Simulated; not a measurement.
# Geometry relaxation, with input and output: C₂H₉NOSn (part 1 of 2)

System: C₂H₉NOSn.
Method: RKS PBE-D4/def2-SVP.

The input holds or restrains some coordinates. It belongs to a series of runs on one base structure; here: pulled along the bonds that form and break, towards end A. Figures and captions count atoms from 1; the log counts them from 0 in places.

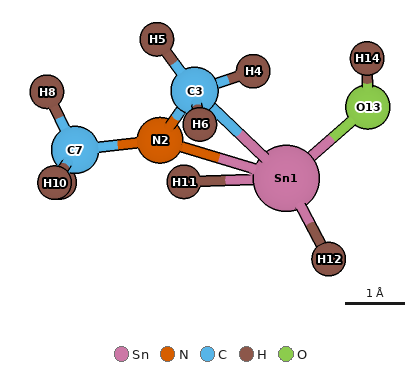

*The structure as given in the input (ball-and-stick view, seen at a tilt; atoms are numbered from 1 in the order of the input). Sticks mark near contacts.*

Bond lengths as drawn: C–H 1.11 Å, C–N 1.47 Å, C–Sn 2.61 Å, H–O 1.01 Å, H–Sn 1.74 to 1.94 Å, N–Sn 2.30 Å and O–Sn 1.96 Å.

## Summary

| quantity | value |
| --- | --- |
| outcome | converged under the restraints of the input |
| total energy | −11576.7369 eV |
| mean-field energy | −11576.4391 eV |
| largest force (length of the vector) at the end, held atoms and coordinates included | 1.353 eV/Å |
| hardware | 4 threads of Arm Neoverse V1, 24 GiB of memory available, shared host |
| wall time | 24 s (CPU time 89 s) |
| peak memory | 0.18 GiB |

## Input
```yaml
crystal:
  periodic: [false, false, false]
  atoms:
    - { symbol: Sn, position_ang: [0.0, 0.0, 0.0] }
    - { symbol: "N", position_ang: [1.3802, 0.0, 1.8398] }
    - { symbol: C, position_ang: [0.164, -0.3762, 2.5748] }
    - { symbol: H, position_ang: [-0.484, -0.9999, 1.9243] }
    - { symbol: H, position_ang: [0.4425, -0.9533, 3.4812] }
    - { symbol: H, position_ang: [-0.386, 0.5401, 2.8747] }
    - { symbol: C, position_ang: [2.5964, 0.3762, 2.5748] }
    - { symbol: H, position_ang: [2.8443, -0.4163, 3.3113] }
    - { symbol: H, position_ang: [3.4387, 0.4943, 1.8616] }
    - { symbol: H, position_ang: [2.4259, 1.3351, 3.1072] }
    - { symbol: H, position_ang: [1.8827, 0.0, 0.4681] }
    - { symbol: H, position_ang: [-0.8195, 1.4198, -0.5794] }
    - { symbol: O, position_ang: [-0.9232, -1.5994, -0.6527] }
    - { symbol: H, position_ang: [-1.3778, -2.065, 0.1197] }
basis:
  gaussian: { orbitals: def2-SVP }
hamiltonian:
  xc: pbe
  dispersion: d4
relax:
  f_tol: 0.15
  max_steps: 25
  restrain:
    - { distance: [1, 10], at: 2.26, k: 30.0 }
    - { distance: [0, 1], at: 2.1, k: 30.0 }
    - { distance: [0, 10], at: 1.74, k: 30.0 }
output:
  orbitals: {}
```

Launch command:
```bash
dft run input.yaml --threads 4 --pin off --max-ram 5120MiB --backend cpu --events-out ev --progress --plain --runs-dir out
```

## Output
```
The last accepted step is kept in [file] (removed where the run ends without a failure and the disk answers)
Engine: dft, aarch64-unknown-linux-gnu
Functional definition: PBE
  parameter kappa = 0.804
  parameter beta = 0.06672455060314922
  exchange = pbe_x(kappa = kappa, mu = beta*pi^2/3)
  correlation = pbe_c(beta = beta)
1444 factors; their error is unknown
mean field evaluation 1: about -11554.9075 eV, gradient 8.8e1 eV
mean field evaluation 2: about -11418.4273 eV, gradient 2.2e2 eV
mean field evaluation 4: about -11566.8095 eV, gradient 4.6e1 eV
mean field evaluation 8: about -11572.6519 eV, gradient 1.0e0 eV
mean field evaluation 16: about -11572.6086 eV, gradient 2.3e-3 eV
mean field -11572.60860186 eV, -425.2855219223 hartree, gradient 7.7e-6 eV, S^2 0.000000; 1 other end points of the search recorded, 0 dependent functions left out
the calculation of the forces begins
reference -11572.60864434 eV, -425.2855234835 hartree; 29, 29 occupied and 98, 98 virtual orbitals, 1444 factors
relax step   1: F+E_penalty+E_count = -11572.89598993 eV  Δ(F+E_penalty+E_count) = +0.000e0 eV  max|allowed force component| = 3.475e0 eV/Å  E_restraint = 10.77961775 eV  max|allowed force component, restraints' pulls added| = 2.386e1 eV/Å  Δτ_max = 0.0000 Å  (47 SCF iters, accepted)
  distance N 1 - H 10 = 1.4608 Å
  distance Sn 0 - N 1 = 2.3000 Å
  distance Sn 0 - H 10 = 1.9400 Å
these checks for a lower state are left out or cut short: starts, cluster_reference, orbital_swaps, neighbouring_geometries, increment
1444 factors; their error is unknown
mean field evaluation 32: about -11573.2894 eV, gradient 1.7e-3 eV
mean field -11573.28941626 eV, -425.3105413903 hartree, gradient 3.2e-5 eV, S^2 0.000000; 0 other end points of the search recorded, 0 dependent functions left out
[... from here on the field's lines of each further geometry are left out, up to the last ...]
relax step   2: F+E_penalty+E_count = -11573.57817393 eV  Δ(F+E_penalty+E_count) = -6.822e-1 eV  max|allowed force component| = 2.653e0 eV/Å  E_restraint = 4.41209100 eV  max|allowed force component, restraints' pulls added| = 1.635e1 eV/Å  Δτ_max = 0.1948 Å  (37 SCF iters, accepted)
relax step   3: F+E_penalty+E_count = -11574.15329186 eV  Δ(F+E_penalty+E_count) = -5.751e-1 eV  max|allowed force component| = 2.851e0 eV/Å  E_restraint = 1.10716123 eV  max|allowed force component, restraints' pulls added| = 8.812e0 eV/Å  Δτ_max = 0.1989 Å  (37 SCF iters, accepted)
relax step   4: F+E_penalty+E_count = -11575.06726380 eV  Δ(F+E_penalty+E_count) = -9.140e-1 eV  max|allowed force component| = 1.792e0 eV/Å  E_restraint = 0.07301871 eV  max|allowed force component, restraints' pulls added| = 3.340e0 eV/Å  Δτ_max = 0.1972 Å  (37 SCF iters, accepted)
relax step   5: F+E_penalty+E_count = -11576.18467674 eV  Δ(F+E_penalty+E_count) = -1.117e0 eV  max|allowed force component| = 1.447e0 eV/Å  E_restraint = 0.06243821 eV  max|allowed force component, restraints' pulls added| = 1.141e0 eV/Å  Δτ_max = 0.1949 Å  (37 SCF iters, accepted)
relax step   6: F+E_penalty+E_count = -11576.52717087 eV  Δ(F+E_penalty+E_count) = -3.425e-1 eV  max|allowed force component| = 1.348e0 eV/Å  E_restraint = 0.11670101 eV  max|allowed force component, restraints' pulls added| = 1.038e0 eV/Å  Δτ_max = 0.1978 Å  (30 SCF iters, accepted)
relax step   7: F+E_penalty+E_count = -11576.60955886 eV  Δ(F+E_penalty+E_count) = -8.239e-2 eV  max|allowed force component| = 1.322e0 eV/Å  E_restraint = 0.07781390 eV  max|allowed force component, restraints' pulls added| = 7.251e-1 eV/Å  Δτ_max = 0.1904 Å  (31 SCF iters, accepted)
relax step   8: F+E_penalty+E_count = -11576.65417250 eV  Δ(F+E_penalty+E_count) = -4.461e-2 eV  max|allowed force component| = 1.361e0 eV/Å  E_restraint = 0.07727617 eV  max|allowed force component, restraints' pulls added| = 1.361e0 eV/Å  Δτ_max = 0.1947 Å  (38 SCF iters, accepted)
relax step   9: F+E_penalty+E_count = -11576.70085769 eV  Δ(F+E_penalty+E_count) = -4.669e-2 eV  max|allowed force component| = 1.329e0 eV/Å  E_restraint = 0.05411136 eV  max|allowed force component, restraints' pulls added| = 2.744e-1 eV/Å  Δτ_max = 0.1999 Å  (37 SCF iters, accepted)
relax step  10: F+E_penalty+E_count = -11576.72478168 eV  Δ(F+E_penalty+E_count) = -2.392e-2 eV  max|allowed force component| = 1.322e0 eV/Å  E_restraint = 0.04887027 eV  max|allowed force component, restraints' pulls added| = 1.309e-1 eV/Å  Δτ_max = 0.1998 Å  (30 SCF iters, accepted)
relax step  11: F+E_penalty+E_count = -11576.72918075 eV  Δ(F+E_penalty+E_count) = -4.399e-3 eV  max|allowed force component| = 1.317e0 eV/Å  E_restraint = 0.04878271 eV  max|allowed force component, restraints' pulls added| = 6.085e-1 eV/Å  Δτ_max = 0.1515 Å  (31 SCF iters, accepted)
the calculation of the forces begins
reference -11576.43905601 eV, -425.4262885160 hartree; 29, 29 occupied and 98, 98 virtual orbitals, 1444 factors
relax step  12: F+E_penalty+E_count = -11576.73684868 eV  Δ(F+E_penalty+E_count) = -7.668e-3 eV  max|allowed force component| = 1.324e0 eV/Å  E_restraint = 0.04951570 eV  max|allowed force component, restraints' pulls added| = 2.863e-2 eV/Å  Δτ_max = 0.0312 Å  (33 SCF iters, accepted)
  distance N 1 - H 10 = 2.3111 Å
  distance Sn 0 - N 1 = 2.0798 Å
  distance Sn 0 - H 10 = 1.7232 Å
1444 factors; their error is unknown
mean field evaluation 128: about -11576.4390 eV, gradient 2.9e-3 eV
```

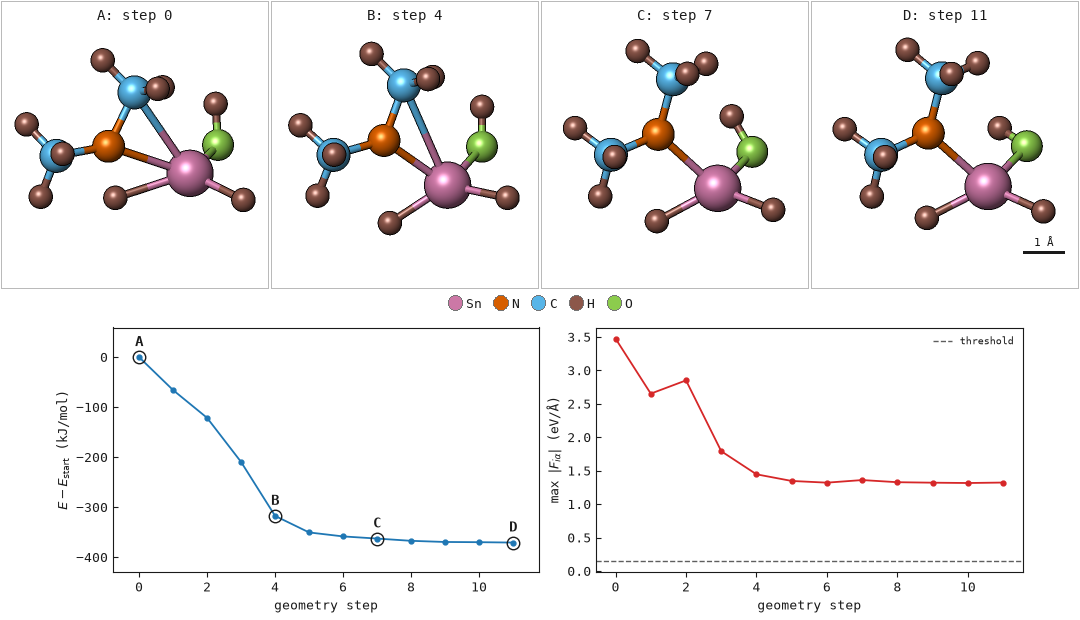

*Frames of the restrained relaxation (ball-and-stick view, seen at a tilt) above the curves, on which the letters mark them (the first geometry is step 0 here and step 1 in the log).*

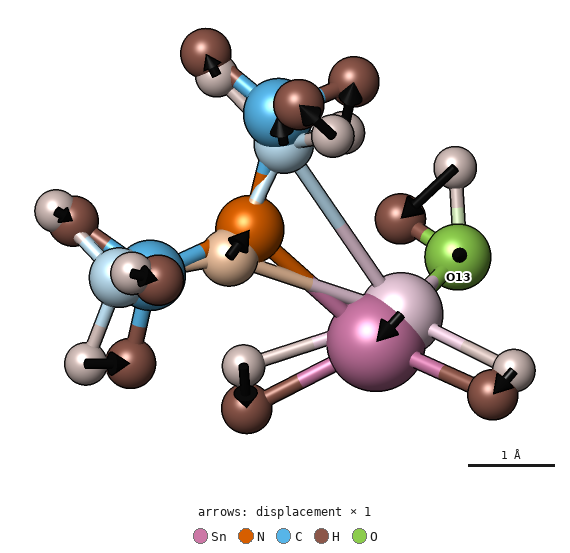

*Start (faint) and end (solid) with the displacements as black arrows, at true length (ball-and-stick view, seen at a tilt). The two geometries are laid on each other by the best rigid fit.*

The atom that moves furthest after the best rigid fit is H14 (0.90 Å). By element the largest moves are H 0.90 Å, Sn 0.44 Å, N 0.43 Å, C 0.40 Å, O 0.32 Å. Among the contacts that change: Sn1–C3 2.607 → 3.090 Å, Sn1–N2 2.300 → 2.080 Å, Sn1–H11 1.940 → 1.723 Å, Sn1–O13 1.959 → 2.009 Å. Among the angles that change: Sn1–N2–C3 84.5° → 121.0°, N2–Sn1–H11 39.2° → 74.2°, Sn1–N2–C7 153.7° → 119.0°. After 11 geometry steps the energy has fallen by 370.6 kJ/mol. The largest force component goes from 3.5 to 1.3 eV/Å. (Atoms are counted from 1 in the order of the input.)

```
mean field -11576.43901422 eV, -425.4262869803 hartree, gradient 2.1e-5 eV, S^2 0.000000; 1 other end points of the search recorded, 0 dependent functions left out
the calculation of the forces begins
reference -11576.43905601 eV, -425.4262885160 hartree; 29, 29 occupied and 98, 98 virtual orbitals, 1444 factors
Total energy: -11576.73689047 eV, -425.4372337306 hartree
Atom 0 at     0.420224     0.158440    -0.064108 Å, force     0.640337    -0.180543     0.519922 eV/Å
Atom 1 at     1.011700    -0.220550     1.893498 Å, force    -0.881468     0.075635     0.792108 eV/Å
Atom 2 at     0.032038    -0.391573     2.951624 Å, force     0.009723     0.003822    -0.000083 eV/Å
Atom 3 at    -0.897630    -0.837391     2.540393 Å, force    -0.014816    -0.002038     0.013276 eV/Å
Atom 4 at     0.414886    -1.090629     3.733857 Å, force    -0.003337    -0.010203     0.005178 eV/Å
Atom 5 at    -0.246476     0.553805     3.487315 Å, force     0.002266     0.002976    -0.005197 eV/Å
Atom 6 at     2.266190     0.316756     2.362689 Å, force    -0.011636    -0.019951     0.007962 eV/Å
Atom 7 at     2.726135    -0.371258     3.113222 Å, force    -0.002253     0.004914    -0.005162 eV/Å
Atom 8 at     2.989403     0.409787     1.522307 Å, force     0.009679     0.002946    -0.001231 eV/Å
Atom 9 at     2.189030     1.321746     2.854165 Å, force    -0.003100     0.000124    -0.003818 eV/Å
Atom 10 at     2.115185    -0.143852    -0.135702 Å, force     0.238632     0.147241    -1.324109 eV/Å
Atom 11 at    -0.461233     1.522228    -0.660152 Å, force     0.015072    -0.013043     0.006552 eV/Å
Atom 12 at    -0.869845    -1.314254    -0.513418 Å, force     0.010755    -0.010317     0.001575 eV/Å
Atom 13 at    -0.505407    -2.157854    -0.180288 Å, force    -0.009855    -0.001564    -0.006973 eV/Å
Dipole moment:     0.188324     0.109627     0.080849 e Å
```

## Trajectory as extended XYZ (Å, eV, eV/Å), 12 frames, from step=1 to step=12
```
14
Properties=species:S:1:pos:R:3:forces:R:3 step=1 energy=-11572.89599
Sn    0.0000    0.0000    0.0000    3.4709   1.8285  -3.4755
N     1.3802    0.0000    1.8398    1.3826   0.4813   1.1399
C     0.1640   -0.3762    2.5748    2.1732   0.6543   0.5508
H    -0.4840   -0.9999    1.9243   -0.5084  -0.5384  -0.0100
H     0.4425   -0.9533    3.4812   -0.4072  -0.4494   0.2458
H    -0.3860    0.5401    2.8747   -0.4352  -0.1193   0.3102
C     2.5964    0.3762    2.5748   -1.6848   0.3334  -0.0508
H     2.8443   -0.4163    3.3113    0.2262  -0.0652   0.1975
H     3.4387    0.4943    1.8616   -0.0125   0.0033   0.0160
H     2.4259    1.3351    3.1072    0.4223   0.1673   0.3477
H     1.8827    0.0000    0.4681   -1.9490  -1.2329   0.1025
H    -0.8195    1.4198   -0.5794   -1.0610   0.6870   0.4884
O    -0.9232   -1.5994   -0.6527   -1.9367  -1.9780   1.3362
H    -1.3778   -2.0650    0.1197    0.3197   0.2280  -1.1988
14
Properties=species:S:1:pos:R:3:forces:R:3 step=2 energy=-11573.57817
Sn    0.1116    0.0135    0.0046    2.6532   1.3299  -1.9262
N     1.3259    0.0166    1.9304    0.5766  -0.0363  -0.9595
C     0.1550   -0.3786    2.6029    1.1370   0.4531   1.5557
H    -0.4871   -1.0043    1.9287   -0.4182  -0.3675   0.2157
H     0.4351   -0.9636    3.4928   -0.5913  -0.5985   0.7727
H    -0.3966    0.5387    2.8842   -0.9167  -0.1400   0.6154
C     2.5801    0.3809    2.5848   -1.7543   0.2184  -0.3870
H     2.8473   -0.4152    3.3147    0.1390  -0.0304   0.1635
H     3.4291    0.4929    1.8628   -0.3421  -0.0752   0.0120
H     2.4336    1.3402    3.1159    0.5030   0.3176   0.4712
H     1.8969   -0.0203    0.2749   -0.7167  -0.8115  -1.6372
H    -0.8332    1.4268   -0.5688   -0.1632  -0.1622   0.5359
O    -0.9331   -1.6036   -0.6374   -0.2784  -0.2348   1.0238
H    -1.3804   -2.0686    0.1150    0.1721   0.1371  -0.4560
14
Properties=species:S:1:pos:R:3:forces:R:3 step=3 energy=-11574.15329
Sn    0.1868    0.0335    0.0394    1.9445   0.8145  -1.0119
N     1.2649    0.0236    1.9817    2.2044   0.2949  -2.8512
C     0.1489   -0.3785    2.6391   -1.0110  -0.1205   1.9484
H    -0.4922   -1.0072    1.9404   -0.3566  -0.2244   0.7112
H     0.4238   -0.9762    3.5143   -0.5478  -0.6029   1.0163
H    -0.4184    0.5348    2.9006   -1.1693  -0.1498   0.9303
C     2.5500    0.3832    2.5778   -1.4703  -0.0271  -0.2139
H     2.8457   -0.4126    3.3123   -0.0265   0.1266  -0.0326
H     3.4163    0.4904    1.8618   -0.6947  -0.1393  -0.0406
H     2.4421    1.3444    3.1227    0.4301   0.2506   0.3470
H     1.9401   -0.0384    0.0816   -0.1720  -0.4235  -1.9474
H    -0.8258    1.4148   -0.5585    0.2480  -0.4517   0.4829
O    -0.9217   -1.5920   -0.6195    0.4917   0.5633   0.7212
H    -1.3763   -2.0645    0.1117    0.1295   0.0893  -0.0598
```
